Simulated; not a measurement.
**C2H7BN2Si: molecular dynamics**

Purpose: to follow the molecule's vibrations and see whether its bonds hold. The start is relaxed first. Runs: 40 steps of 4 fs at constant energy, with velocities drawn for 100 K; 40 steps of 2 fs at constant energy, with velocities drawn for 1000 K. SMILES of the start: CB(N)[SiH2]C#N.

All numbers below are computed with an electronic-structure code (RKS BLYP-D4/def2-SVP).

## (1) Starting point

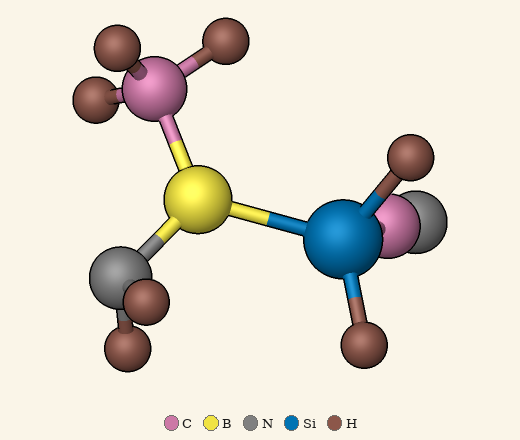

Start, viewed from a chosen angle; carbon pink, boron yellow, nitrogen grey, silicon blue, hydrogen brown.

Coordinates:

```xyz
13

C    -0.2522   -0.6578   -1.6211
B     0.4396   -0.3339   -0.2592
N     1.9256   -0.4483   -0.1984
Si   -0.4995    0.1786    1.3203
C    -1.4751    1.7010    0.9783
N    -2.0529    2.7055    0.7848
H    -0.0634   -1.6500   -1.9551
H     0.1068    0.1127   -2.4095
H    -1.3924   -0.4662   -1.4717
H     2.1805   -1.1502    0.5809
H     2.3155    0.4724    0.1631
H     0.3649    0.3770    2.4705
H    -1.5772   -0.8756    1.6319
```

## (2) Relaxing the start

File input.yaml:

```yaml
crystal:
  periodic: [false, false, false]
  atoms:
    - { symbol: C, position_ang: [-0.2522, -0.6578, -1.6211] }
    - { symbol: B, position_ang: [0.4396, -0.3339, -0.2592] }
    - { symbol: "N", position_ang: [1.9256, -0.4483, -0.1984] }
    - { symbol: Si, position_ang: [-0.4995, 0.1786, 1.3203] }
    - { symbol: C, position_ang: [-1.4751, 1.701, 0.9783] }
    - { symbol: "N", position_ang: [-2.0529, 2.7055, 0.7848] }
    - { symbol: H, position_ang: [-0.0634, -1.65, -1.9551] }
    - { symbol: H, position_ang: [0.1068, 0.1127, -2.4095] }
    - { symbol: H, position_ang: [-1.3924, -0.4662, -1.4717] }
    - { symbol: H, position_ang: [2.1805, -1.1502, 0.5809] }
    - { symbol: H, position_ang: [2.3155, 0.4724, 0.1631] }
    - { symbol: H, position_ang: [0.3649, 0.377, 2.4705] }
    - { symbol: H, position_ang: [-1.5772, -0.8756, 1.6319] }
basis:
  gaussian: { orbitals: def2-SVP }
hamiltonian:
  xc: blyp
  dispersion: d4
relax:
  f_tol: 0.02
  max_steps: 40
scf:
  lower_state_search: "off"
```

Run with:

```console
$ dft run input.yaml --threads 2 --pin off --max-ram 3072MiB --backend cpu --events-out ev --progress --plain --runs-dir out
```

The program printed, cut to the lines that bear on the results:

```text
Warning: RAYON_NUM_THREADS=2 ignored (pool sized by the plan → 2); use --threads N
[...]
Functional definition: BLYP
[...]
1416 factors; their error is unknown
[...]
mean field -13711.76281255 eV, -503.8979891946 hartree, gradient 2.7e-6 eV, S^2 0.000000; 0 other end points of the search recorded, 0 dependent functions left out
[...]
reference -13711.76318374 eV, -503.8980028357 hartree; 26, 26 occupied and 97, 97 virtual orbitals, 1416 factors
relax step   1: F+E_penalty+E_count = -13712.37157880 eV  Δ(F+E_penalty+E_count) = +0.000e0 eV  max|allowed force component| = 2.941e0 eV/Å  Δτ_max = 0.0000 Å  (19 SCF iters, accepted)
[...]
relax step   3: F+E_penalty+E_count = -13712.97801632 eV  Δ(F+E_penalty+E_count) = -1.577e-1 eV  max|allowed force component| = 9.138e-1 eV/Å  Δτ_max = 0.1946 Å  (20 SCF iters, accepted)
[...]
relax step   5: F+E_penalty+E_count = -13713.35184551 eV  Δ(F+E_penalty+E_count) = -1.973e-1 eV  max|allowed force component| = 1.322e0 eV/Å  Δτ_max = 0.1998 Å  (20 SCF iters, accepted)
[...]
relax step   7: F+E_penalty+E_count = -13713.81868838 eV  Δ(F+E_penalty+E_count) = -2.157e-1 eV  max|allowed force component| = 1.914e0 eV/Å  Δτ_max = 0.1949 Å  (21 SCF iters, accepted)
[...]
relax step   9: F+E_penalty+E_count = -13714.16780241 eV  Δ(F+E_penalty+E_count) = -1.078e-1 eV  max|allowed force component| = 4.916e-1 eV/Å  Δτ_max = 0.2000 Å  (27 SCF iters, accepted)
[...]
relax step  10: F+E_penalty+E_count = -13714.20377254 eV  Δ(F+E_penalty+E_count) = -3.597e-2 eV  max|allowed force component| = 1.625e-1 eV/Å  Δτ_max = 0.1999 Å  (20 SCF iters, accepted)
[...]
relax step  11: F+E_penalty+E_count = -13714.19135276 eV  Δ(F+E_penalty+E_count) = +1.242e-2 eV  max|allowed force component| = 5.027e-1 eV/Å  Δτ_max = 0.1993 Å  (20 SCF iters, rejected (line search))
[...]
1416 factors; their error is unknown
[...]
mean field -13713.62399527 eV, -503.9663863981 hartree, gradient 1.2e-6 eV, S^2 0.000000; 0 other end points of the search recorded, 0 dependent functions left out
[...]
reference -13713.62436950 eV, -503.9664001506 hartree; 26, 26 occupied and 97, 97 virtual orbitals, 1416 factors
```

## (3) The log goes on: start relaxed

Output, continued:

```text
relax step  12: F+E_penalty+E_count = -13714.21422719 eV  Δ(F+E_penalty+E_count) = -1.045e-2 eV  max|allowed force component| = 4.831e-2 eV/Å  Δτ_max = 0.0997 Å  (21 SCF iters, accepted)
these checks for a lower state are left out or cut short: stability, starts, cluster_reference, orbital_swaps, neighbouring_geometries, increment
1416 factors; their error is unknown
mean field -13713.62696553 eV, -503.9664955531 hartree, gradient 1.5e-6 eV, S^2 0.000000; 0 other end points of the search recorded, 0 dependent functions left out
the calculation of the forces begins
reference -13713.62733882 eV, -503.9665092712 hartree; 26, 26 occupied and 97, 97 virtual orbitals, 1416 factors
relax step  13: F+E_penalty+E_count = -13714.21908754 eV  Δ(F+E_penalty+E_count) = -4.860e-3 eV  max|allowed force component| = 1.128e-1 eV/Å  Δτ_max = 0.0989 Å  (21 SCF iters, accepted)
these checks for a lower state are left out or cut short: stability, starts, cluster_reference, orbital_swaps, neighbouring_geometries, increment
1416 factors; their error is unknown
mean field -13713.62701964 eV, -503.9664975416 hartree, gradient 1.1e-6 eV, S^2 0.000000; 0 other end points of the search recorded, 0 dependent functions left out
the calculation of the forces begins
reference -13713.62739236 eV, -503.9665112387 hartree; 26, 26 occupied and 97, 97 virtual orbitals, 1416 factors
relax step  14: F+E_penalty+E_count = -13714.22058593 eV  Δ(F+E_penalty+E_count) = -1.498e-3 eV  max|allowed force component| = 9.839e-2 eV/Å  Δτ_max = 0.0460 Å  (22 SCF iters, accepted)
these checks for a lower state are left out or cut short: stability, starts, cluster_reference, orbital_swaps, neighbouring_geometries, increment
1416 factors; their error is unknown
mean field -13713.62753974 eV, -503.9665166548 hartree, gradient 1.2e-6 eV, S^2 0.000000; 0 other end points of the search recorded, 0 dependent functions left out
the calculation of the forces begins
reference -13713.62791187 eV, -503.9665303303 hartree; 26, 26 occupied and 97, 97 virtual orbitals, 1416 factors
relax step  15: F+E_penalty+E_count = -13714.22178016 eV  Δ(F+E_penalty+E_count) = -1.194e-3 eV  max|allowed force component| = 6.143e-2 eV/Å  Δτ_max = 0.0308 Å  (22 SCF iters, accepted)
these checks for a lower state are left out or cut short: stability, starts, cluster_reference, orbital_swaps, neighbouring_geometries, increment
1416 factors; their error is unknown
mean field evaluation 128: about -13713.6280 eV, gradient 8.3e-4 eV
mean field -13713.62798289 eV, -503.9665329404 hartree, gradient 1.1e-6 eV, S^2 0.000000; 0 other end points of the search recorded, 0 dependent functions left out
the calculation of the forces begins
reference -13713.62835415 eV, -503.9665465840 hartree; 26, 26 occupied and 97, 97 virtual orbitals, 1416 factors
relax step  16: F+E_penalty+E_count = -13714.22272045 eV  Δ(F+E_penalty+E_count) = -9.403e-4 eV  max|allowed force component| = 2.735e-2 eV/Å  Δτ_max = 0.0488 Å  (22 SCF iters, accepted)
these checks for a lower state are left out or cut short: stability, starts, cluster_reference, orbital_swaps, neighbouring_geometries, increment
1416 factors; their error is unknown
mean field -13713.62857747 eV, -503.9665547907 hartree, gradient 1.3e-6 eV, S^2 0.000000; 0 other end points of the search recorded, 0 dependent functions left out
the calculation of the forces begins
reference -13713.62894854 eV, -503.9665684272 hartree; 26, 26 occupied and 97, 97 virtual orbitals, 1416 factors
relax step  17: F+E_penalty+E_count = -13714.22335214 eV  Δ(F+E_penalty+E_count) = -6.317e-4 eV  max|allowed force component| = 4.065e-2 eV/Å  Δτ_max = 0.0565 Å  (21 SCF iters, accepted)
these checks for a lower state are left out or cut short: stability, starts, cluster_reference, orbital_swaps, neighbouring_geometries, increment
1416 factors; their error is unknown
mean field -13713.62922733 eV, -503.9665786725 hartree, gradient 1.2e-6 eV, S^2 0.000000; 0 other end points of the search recorded, 0 dependent functions left out
the calculation of the forces begins
reference -13713.62959883 eV, -503.9665923251 hartree; 26, 26 occupied and 97, 97 virtual orbitals, 1416 factors
relax step  18: F+E_penalty+E_count = -13714.22366683 eV  Δ(F+E_penalty+E_count) = -3.147e-4 eV  max|allowed force component| = 4.676e-2 eV/Å  Δτ_max = 0.0362 Å  (22 SCF iters, accepted)
these checks for a lower state are left out or cut short: stability, starts, cluster_reference, orbital_swaps, neighbouring_geometries, increment
1416 factors; their error is unknown
mean field -13713.63002683 eV, -503.9666080538 hartree, gradient 1.2e-6 eV, S^2 0.000000; 0 other end points of the search recorded, 0 dependent functions left out
the calculation of the forces begins
reference -13713.63039917 eV, -503.9666217369 hartree; 26, 26 occupied and 97, 97 virtual orbitals, 1416 factors
relax step  19: F+E_penalty+E_count = -13714.22394257 eV  Δ(F+E_penalty+E_count) = -2.757e-4 eV  max|allowed force component| = 3.933e-2 eV/Å  Δτ_max = 0.0351 Å  (22 SCF iters, accepted)
these checks for a lower state are left out or cut short: stability, starts, cluster_reference, orbital_swaps, neighbouring_geometries, increment
1416 factors; their error is unknown
mean field -13713.63039390 eV, -503.9666215432 hartree, gradient 1.2e-6 eV, S^2 0.000000; 0 other end points of the search recorded, 0 dependent functions left out
the calculation of the forces begins
reference -13713.63076691 eV, -503.9666352511 hartree; 26, 26 occupied and 97, 97 virtual orbitals, 1416 factors
relax step  20: F+E_penalty+E_count = -13714.22404639 eV  Δ(F+E_penalty+E_count) = -1.038e-4 eV  max|allowed force component| = 1.657e-2 eV/Å  Δτ_max = 0.0220 Å  (23 SCF iters, accepted)
these checks for a lower state are left out or cut short: stability, starts, cluster_reference, orbital_swaps, neighbouring_geometries, increment
1416 factors; their error is unknown
mean field evaluation 160: about -13713.7086 eV, gradient 3.7e-3 eV
mean field -13713.63046387 eV, -503.9666241147 hartree, gradient 1.2e-6 eV, S^2 0.000000; 0 other end points of the search recorded, 0 dependent functions left out
the calculation of the forces begins
reference -13713.63083762 eV, -503.9666378499 hartree; 26, 26 occupied and 97, 97 virtual orbitals, 1416 factors
relax step  21: F+E_penalty+E_count = -13714.22410234 eV  Δ(F+E_penalty+E_count) = -5.594e-5 eV  max|allowed force component| = 1.642e-2 eV/Å  Δτ_max = 0.0229 Å  (22 SCF iters, accepted)
Total energy: -13714.22447609 eV, -503.9884536610 hartree
Atom 0 at    -0.239878    -0.661239    -1.543391 Å, force     0.001510    -0.005948    -0.001474 eV/Å
Atom 1 at     0.479297    -0.388278    -0.161219 Å, force     0.005444     0.001812    -0.002970 eV/Å
Atom 2 at     1.847686    -0.624941     0.027819 Å, force    -0.004700    -0.002300    -0.006204 eV/Å
Atom 3 at    -0.591355     0.342353     1.417309 Å, force     0.005949     0.003490    -0.006237 eV/Å
Atom 4 at    -1.485232     1.891714     0.847637 Å, force     0.008442    -0.016421    -0.000539 eV/Å
Atom 5 at    -2.013332     2.847356     0.416480 Å, force    -0.006563     0.012019     0.000256 eV/Å
Atom 6 at     0.440756    -1.036245    -2.337617 Å, force    -0.002189     0.000722     0.000631 eV/Å
Atom 7 at    -0.728305     0.264309    -1.918788 Å, force     0.001460    -0.003083     0.003831 eV/Å
Atom 8 at    -1.061365    -1.401455    -1.422895 Å, force     0.001579     0.005285    -0.000676 eV/Å
Atom 9 at     2.452328    -0.988027    -0.716045 Å, force    -0.004494     0.003941     0.006378 eV/Å
Atom 10 at     2.352146    -0.446904     0.898108 Å, force     0.002383    -0.000221    -0.001784 eV/Å
Atom 11 at     0.235846     0.752363     2.604853 Å, force    -0.004230     0.000719     0.004600 eV/Å
Atom 12 at    -1.668392    -0.585804     1.902551 Å, force    -0.004590    -0.000016     0.004188 eV/Å
Dipole moment:     0.850542    -0.774747    -0.016629 e Å
Checks for a lower state left out: stability, starts, cluster_reference, orbital_swaps, neighbouring_geometries, increment
```

Run time: 65 s. Hardware: 2 threads of Arm Neoverse N1, shared host; peak memory 0.15 GiB.

The steps of the relaxation:

| step | energy from step 1 (eV) | largest force component (eV/Å) |
| --- | --- | --- |
| 1 | 0.0000 | 2.9411 |
| 2 | -0.4487 | 0.9334 |
| 3 | -0.6064 | 0.9138 |
| 4 | -0.7829 | 1.1801 |
| 5 | -0.9803 | 1.3218 |
| 6 | -1.2314 | 1.6660 |
| 7 | -1.4471 | 1.9138 |
| 8 | -1.6884 | 0.9226 |
| 9 | -1.7962 | 0.4916 |
| 10 | -1.8322 | 0.1625 |
| 11x | -1.8198 | 0.5027 |
| 12 | -1.8426 | 0.0483 |
| 13 | -1.8475 | 0.1128 |
| 14 | -1.8490 | 0.0984 |
| 15 | -1.8502 | 0.0614 |
| 16 | -1.8511 | 0.0273 |
| 17 | -1.8518 | 0.0407 |
| 18 | -1.8521 | 0.0468 |
| 19 | -1.8524 | 0.0393 |
| 20 | -1.8525 | 0.0166 |
| 21 | -1.8525 | 0.0164 |

Step 1 is the start. 1 step was tried and not accepted (11; marked x where the table lists them).

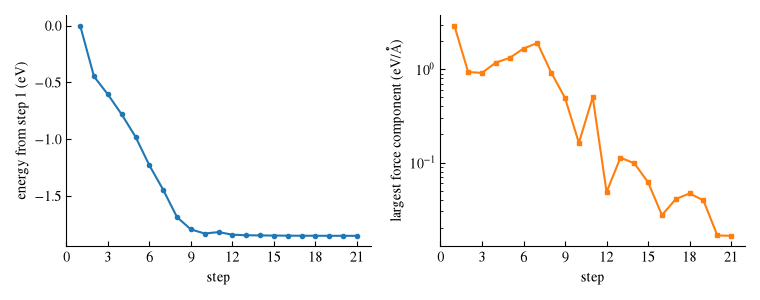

How energy and force went from step to step.

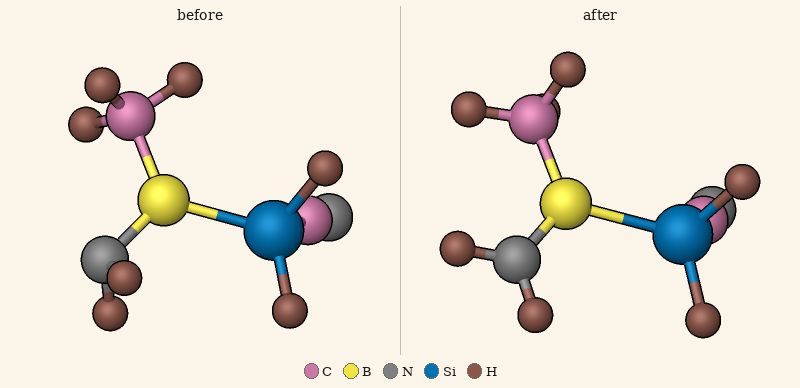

The structure before (left) and after (right), drawn at the same scale.

After: Bond lengths: C1–B2 1.582 Å, B2–N3 1.402 Å, B2–Si4 2.043 Å, Si4–C5 1.877 Å, C5–N6 1.174 Å, C1–H7 1.111 Å, C1–H8 1.112 Å, C1–H9 1.112 Å, N3–H10 1.025 Å, N3–H11 1.022 Å, Si4–H12 1.504 Å, Si4–H13 1.502 Å. Angles (14 of 19 angles, heavy atoms first): C1–B2–N3 122.2°, C1–B2–Si4 119.9°, N3–B2–Si4 117.9°, B2–Si4–C5 108.1°, Si4–C5–N6 176.0°, B2–C1–H7 113.8°, B2–C1–H8 110.6°, B2–C1–H9 110.9°, B2–N3–H10 122.5°, B2–N3–H11 124.6°, B2–Si4–H12 114.8°, B2–Si4–H13 113.9°, C5–Si4–H12 106.0°, C5–Si4–H13 105.5°.

## (4) Run 1

40 steps of 4 fs at constant energy, with velocities drawn for 100 K, from the relaxed start.

File input.yaml:

```yaml
crystal:
  periodic: [false, false, false]
  atoms:
    - { symbol: C, position_ang: [-0.239878, -0.661239, -1.543391] }
    - { symbol: B, position_ang: [0.479297, -0.388278, -0.161219] }
    - { symbol: "N", position_ang: [1.847686, -0.624941, 0.027819] }
    - { symbol: Si, position_ang: [-0.591355, 0.342353, 1.417309] }
    - { symbol: C, position_ang: [-1.485232, 1.891714, 0.847637] }
    - { symbol: "N", position_ang: [-2.013332, 2.847356, 0.41648] }
    - { symbol: H, position_ang: [0.440756, -1.036245, -2.337617] }
    - { symbol: H, position_ang: [-0.728305, 0.264309, -1.918788] }
    - { symbol: H, position_ang: [-1.061365, -1.401455, -1.422895] }
    - { symbol: H, position_ang: [2.452328, -0.988027, -0.716045] }
    - { symbol: H, position_ang: [2.352146, -0.446904, 0.898108] }
    - { symbol: H, position_ang: [0.235846, 0.752363, 2.604853] }
    - { symbol: H, position_ang: [-1.668392, -0.585804, 1.902551] }
basis:
  gaussian: { orbitals: def2-SVP }
hamiltonian:
  xc: blyp
  dispersion: d4
md:
  timestep: 4.0
  n_steps: 40
  ensemble: nve
  temperature: 100.0
  initial_velocities: maxwell_boltzmann
  seed: 796134
scf:
  lower_state_search: "off"
```

Run with:

```console
$ dft run input.yaml --threads 2 --pin off --max-ram 3072MiB --backend cpu --events-out ev --progress --plain --runs-dir out
```

The program printed, cut to the lines that bear on the results:

```text
Warning: RAYON_NUM_THREADS=2 ignored (pool sized by the plan → 2); use --threads N
[...]
Functional definition: BLYP
[...]
1416 factors; their error is unknown
[...]
mean field -13713.63049549 eV, -503.9666252768 hartree, gradient 1.2e-6 eV, S^2 0.000000; 0 other end points of the search recorded, 0 dependent functions left out
[...]
reference -13713.63087203 eV, -503.9666391143 hartree; 26, 26 occupied and 97, 97 virtual orbitals, 1416 factors
md step     0: t =     0.00 fs  T =   100.0 K  F+E_penalty+E_count = -13714.22413392 eV  E_kin = 0.142186 eV  conserved = -13714.08194792 eV  (21 SCF iters)
[...]
md step    10: t =    40.00 fs  T = 1295475.0 K  F+E_penalty+E_count = -13672.72582048 eV  E_kin = 1841.984055 eV  conserved = -11830.74176560 eV  (420 SCF iters, 287 dispersion substeps)
[...]
Atom 4 at     8.664780    -0.224201    11.836694 Å, force     0.000114    -0.000018    -0.000016 eV/Å
Atom 5 at   -11.443245     4.456338    -6.456368 Å, force    -0.000002     0.000040     0.000053 eV/Å
Atom 6 at   425.775246  -274.919713  -345.533981 Å, force     0.000000    -0.000000    -0.000000 eV/Å
Atom 7 at    81.841122  -110.315383  -137.895804 Å, force    -0.000001    -0.000001    -0.000002 eV/Å
Atom 8 at   -31.390681   -40.073373     2.855892 Å, force    -0.000027     0.000024     0.000007 eV/Å
Atom 9 at    56.967849   -25.407625   -60.981533 Å, force    -0.000006     0.000003    -0.000005 eV/Å
Atom 10 at   197.327198    24.770743   176.711028 Å, force    -0.000001     0.000000     0.000000 eV/Å
Atom 11 at    -0.269575     5.268373     6.273226 Å, force     0.048830     0.581386     0.565049 eV/Å
Atom 12 at    -0.435909     3.907160     4.986559 Å, force     1.267789    -1.113439    -2.009392 eV/Å
Dipole moment:   -64.141458    28.476151    18.978555 e Å
Checks for a lower state left out: stability, starts, cluster_reference, orbital_swaps, neighbouring_geometries, increment
```

It took 16 min on 2 threads of Arm Neoverse N1, shared host; peak memory 0.28 GiB.

## (5) The trajectory

The trajectory, every 3 steps (energies from step 0):

| time (fs) | T (K) | potential energy change (meV/atom) | total energy change (meV/atom) |
| --- | --- | --- | --- |
| 0.0 | 100 | 0.0 | 0.00 |
| 12.0 | 2454 | 151.8 | 409.28 |
| 24.0 | 376616 | 2080.2 | 43261.22 |
| 36.0 | 1294035 | 2798.6 | 144321.18 |
| 48.0 | 1315352 | 4083.6 | 147937.68 |
| 60.0 | 1426705 | 4083.7 | 160116.94 |
| 72.0 | 1422939 | 4444.7 | 160066.02 |
| 84.0 | 1421016 | 4670.9 | 160081.87 |
| 96.0 | 1420817 | 4674.9 | 160064.13 |
| 108.0 | 1420807 | 4686.1 | 160074.35 |
| 120.0 | 1420794 | 4679.4 | 160066.21 |
| 132.0 | 1420689 | 4697.3 | 160072.56 |
| 144.0 | 1420820 | 4701.0 | 160090.65 |
| 156.0 | 1420958 | 4675.2 | 160079.97 |
| 160.0 | 1420882 | 4689.5 | 160085.91 |

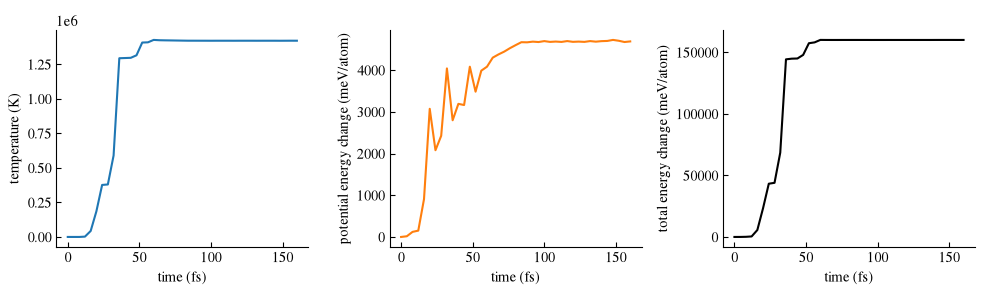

Time series of the run, each on its own scale.

Bonds that form or break, judged by distance (formed within 1.15 times the sum of covalent radii and held on average over 12 fs, broken when stretched by half; pairs already stretched at the start don't count as bonds):

| time (fs) | bond | event |
| --- | --- | --- |
| 16.0 | N3–H10 | breaks |
| 20.0 | N3–H11 | breaks |
| 24.0 | B2–N3 | breaks |
| 28.0 | C1–B2 | breaks |
| 28.0 | C1–H9 | breaks |
| 28.0 | B2–Si4 | breaks |
| 36.0 | C1–H7 | breaks |
| 40.0 | C1–H8 | breaks |
| 64.0 | C5–N6 | breaks |
| 80.0 | Si4–C5 | breaks |

On run 1: The temperature runs away to 1426705 K: the integration has become unstable, and nothing after that is physical.

## (6) Run 2

40 steps of 2 fs at constant energy, with velocities drawn for 1000 K, from the relaxed start.

Edit input.yaml of step 4 so:

```diff
@@ -22,8 +22,8 @@
 md:
-  timestep: 4.0
+  timestep: 2.0
   n_steps: 40
   ensemble: nve
-  temperature: 100.0
+  temperature: 1000.0
   initial_velocities: maxwell_boltzmann
-  seed: 796134
+  seed: 105778
 scf:
```

Run with:

```console
$ dft run input.yaml --threads 2 --pin off --max-ram 3072MiB --backend cpu --events-out ev --progress --plain --runs-dir out
```

The program printed, cut to the lines that bear on the results:

```text
Warning: RAYON_NUM_THREADS=2 ignored (pool sized by the plan → 2); use --threads N
[...]
Functional definition: BLYP
[...]
1416 factors; their error is unknown
[...]
mean field -13713.63049549 eV, -503.9666252768 hartree, gradient 1.2e-6 eV, S^2 0.000000; 0 other end points of the search recorded, 0 dependent functions left out
[...]
reference -13713.63087203 eV, -503.9666391143 hartree; 26, 26 occupied and 97, 97 virtual orbitals, 1416 factors
md step     0: t =     0.00 fs  T =  1000.0 K  F+E_penalty+E_count = -13714.22413392 eV  E_kin = 1.421860 eV  conserved = -13712.80227393 eV  (21 SCF iters)
[...]
md step    10: t =    20.00 fs  T =   467.5 K  F+E_penalty+E_count = -13713.34750374 eV  E_kin = 0.664776 eV  conserved = -13712.68272758 eV  (21 SCF iters, 9 dispersion substeps)
[...]
Atom 4 at    -1.560758     1.902528     0.954474 Å, force     0.476538     1.238693    -0.485961 eV/Å
Atom 5 at    -1.919264     2.948540     0.572508 Å, force    -0.509366     0.439402    -0.078275 eV/Å
Atom 6 at     0.383152    -0.332764    -2.320366 Å, force     0.455591     0.156798    -0.494893 eV/Å
Atom 7 at    -1.160711    -0.760149    -1.749321 Å, force    -1.811915     0.415743    -0.044569 eV/Å
Atom 8 at     0.031519    -1.835325    -1.635135 Å, force     1.456615    -6.614015    -0.866508 eV/Å
Atom 9 at     2.323281    -1.244775    -0.629794 Å, force     0.539282    -0.182112    -0.482262 eV/Å
Atom 10 at     2.406344    -0.295507     0.818938 Å, force    -0.382457    -0.400945    -0.731931 eV/Å
Atom 11 at     0.360907     0.552840     2.355872 Å, force     0.333547     0.446496     1.057656 eV/Å
Atom 12 at    -1.827099    -0.312276     1.823297 Å, force    -0.365838    -1.119451     0.378515 eV/Å
Dipole moment:     0.730263    -0.807455    -0.036480 e Å
Checks for a lower state left out: stability, starts, cluster_reference, orbital_swaps, neighbouring_geometries, increment
```

Run time: 1.8 min. Hardware: 2 threads of Arm Neoverse N1, shared host; peak memory 0.15 GiB.

(Part 1 of 2 ends here.)
